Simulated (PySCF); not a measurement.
# C₅H₁₂OSi: NMR shielding calculation

The run: NMR shielding calculation of C₅H₁₂OSi. Method and program: GIAO B3LYP/pcSseg-1 NMR shielding, non-relativistic, IEF-PCM dimethylsulfoxide (PySCF 2.14.0).

The geometry comes from this level: GFN2-xTB. Figures and captions count atoms from 1; the log counts them from 0 in places.

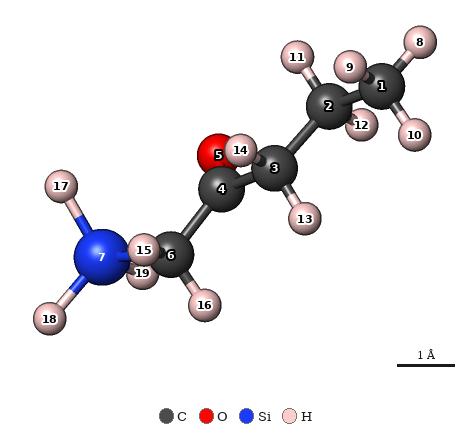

*The input geometry (ball-and-stick view, seen at a tilt; atoms are numbered from 1 in the order of the input).*

The input
```
{"job": {"xc": "B3LYP", "basis": "pcSseg-1", "solvent": "dimethylsulfoxide", "kind": "nmr", "pop": false}, "charge": 0, "multiplicity": 1}
C     -3.215394     0.129676     0.015064
C     -1.844208    -0.475001     0.284387
C     -0.723954     0.380111    -0.301476
C      0.649049    -0.196672    -0.045204
O      0.836172    -1.165997     0.653258
C      1.806307     0.492162    -0.698311
Si     3.389448    -0.300871     0.019277
H     -3.996093    -0.495879     0.440444
H     -3.292154     1.121080     0.457183
H     -3.392845     0.217780    -1.055084
H     -1.686095    -0.576324     1.359386
H     -1.788842    -1.475810    -0.147956
H     -0.855639     0.498402    -1.380414
H     -0.749573     1.383225     0.134999
H      1.744594     1.569184    -0.541833
H      1.740482     0.337697    -1.776297
H      3.389305    -0.130349     1.467914
H      4.519778     0.434863    -0.562714
H      3.462268    -1.698596    -0.389126
```

The first line tells a small driver script what to run in PySCF; the rest is the geometry in Å.

Run as:
```bash
OMP_NUM_THREADS=1 python <driver script> task.json out
```

What the program printed
```
coarse grid: 15584 points
cycle   1  E = -562.2581246142  dE =  5.843e-01  |g| = 8.583e-01  |ddm| = 3.782e+00
cycle   2  E = -561.9205311487  dE =  3.376e-01  |g| = 1.579e+00  |ddm| = 2.122e+00
cycle   3  E = -562.3955282989  dE = -4.750e-01  |g| = 2.187e-01  |ddm| = 1.627e+00
cycle   4  E = -562.4058670951  dE = -1.034e-02  |g| = 5.281e-02  |ddm| = 2.077e-01
cycle   5  E = -562.4065251310  dE = -6.580e-04  |g| = 8.263e-03  |ddm| = 4.565e-02
cycle   6  E = -562.4065385514  dE = -1.342e-05  |g| = 3.329e-03  |ddm| = 8.849e-03
cycle   7  E = -562.4065410178  dE = -2.466e-06  |g| = 5.531e-04  |ddm| = 3.467e-03
final grid: 143640 points
cycle   8  E = -562.4700043095  dE = -3.651e-05  |g| = 7.073e-03  |ddm| = 2.440e-02
cycle   9  E = -562.4699907470  dE =  1.356e-05  |g| = 1.081e-02  |ddm| = 1.365e-02
cycle  10  E = -562.4700153073  dE = -2.456e-05  |g| = 2.173e-03  |ddm| = 8.885e-03
cycle  11  E = -562.4700161758  dE = -8.685e-07  |g| = 1.492e-04  |ddm| = 1.632e-03
cycle  12  E = -562.4700161802  dE = -4.393e-09  |g| = 7.453e-05  |ddm| = 2.275e-04
cycle  13  E = -562.4700161814  dE = -1.261e-09  |g| = 1.407e-05  |ddm| = 8.111e-05
cycle  14  E = -562.4700161815  dE = -4.525e-11  |g| = 3.798e-06  |ddm| = 1.588e-05
```

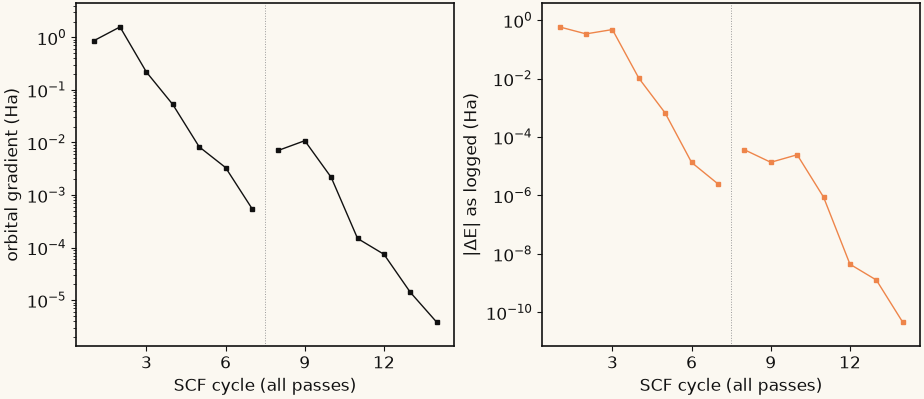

*Convergence of the self-consistent field: orbital gradient and size of the energy change against the SCF cycle. The dotted line marks the change from a coarse to the final integration grid.*

The first 7 cycles use a coarse grid, the final grid takes over at cycle 8, and the field converges after 14 cycles in all.

```
converged SCF energy = -562.4700161815

GIAO shielding tensors (ppm)
atom      isotropic    diamagn.    paramagn.     s11        s22        s33       span
  0 C      166.573     244.040     -77.467    156.501    159.766    183.453     26.952
  1 C      159.243     246.653     -87.410    152.974    159.602    165.153     12.179
  2 C      130.311     254.938    -124.628    103.884    112.492    174.555     70.671
  3 C      -45.470     255.125    -300.595   -121.910   -112.725     98.226    220.136
  4 O     -280.704     405.017    -685.722   -807.156   -375.319    340.363   1147.519
  5 C      151.733     255.590    -103.857    127.765    132.561    194.872     67.107
  6 Si     418.669     878.641    -459.972    394.771    412.506    448.730     53.959
  7 H       30.526      26.771       3.755     25.848     28.126     37.604     11.756
  8 H       30.896      29.074       1.821     26.935     29.086     36.665      9.731
  9 H       30.879      28.915       1.965     26.812     29.151     36.675      9.863
 10 H       30.207      32.941      -2.734     25.235     30.395     34.990      9.756
 11 H       30.406      32.673      -2.267     25.746     30.396     35.076      9.331
 12 H       28.977      34.350      -5.373     25.062     29.218     32.651      7.590
 13 H       29.163      34.257      -5.094     25.536     29.663     32.288      6.752
 14 H       29.242      31.964      -2.722     25.384     30.106     32.236      6.851
 15 H       29.398      31.295      -1.896     25.805     29.632     32.759      6.954
 16 H       28.188      29.285      -1.097     25.179     26.584     32.801      7.622
 17 H       28.335      27.766       0.570     25.221     26.233     33.552      8.330
 18 H       28.021      29.159      -1.138     24.967     26.353     32.743      7.777
```

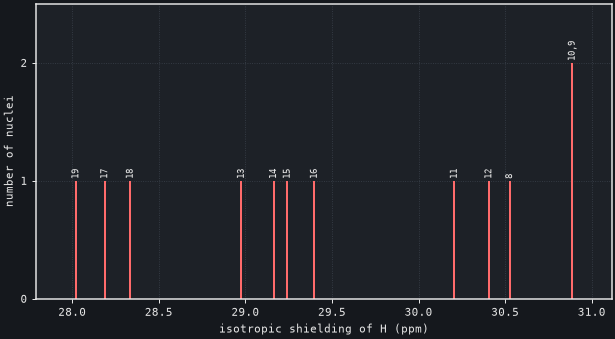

*Isotropic shieldings of the hydrogen nuclei in this fixed geometry, labelled by atom number; shielding grows to the right, so chemical shift grows to the left.*

The least shielded is H19 (28.0 ppm), the most shielded H9 (30.9 ppm).

Key numbers

| quantity | value |
| --- | --- |
| outcome | converged |
| total energy | −562.470016 hartree |
| HOMO | −7.19 eV |
| LUMO | −0.61 eV |
| dipole moment | 3.94 D |
| isotropic shielding, C | −45.5 to 166.6 ppm |
| isotropic shielding, O | −280.7 ppm |
| isotropic shielding, Si | 418.7 ppm |
| isotropic shielding, H | 28.0 to 30.9 ppm |
| hardware | 1 CPU thread, shared host |
| wall time | 25 s |
| peak memory | 1 GiB |

Hardware: one thread of Arm Neoverse V1. The machine was shared with other jobs.
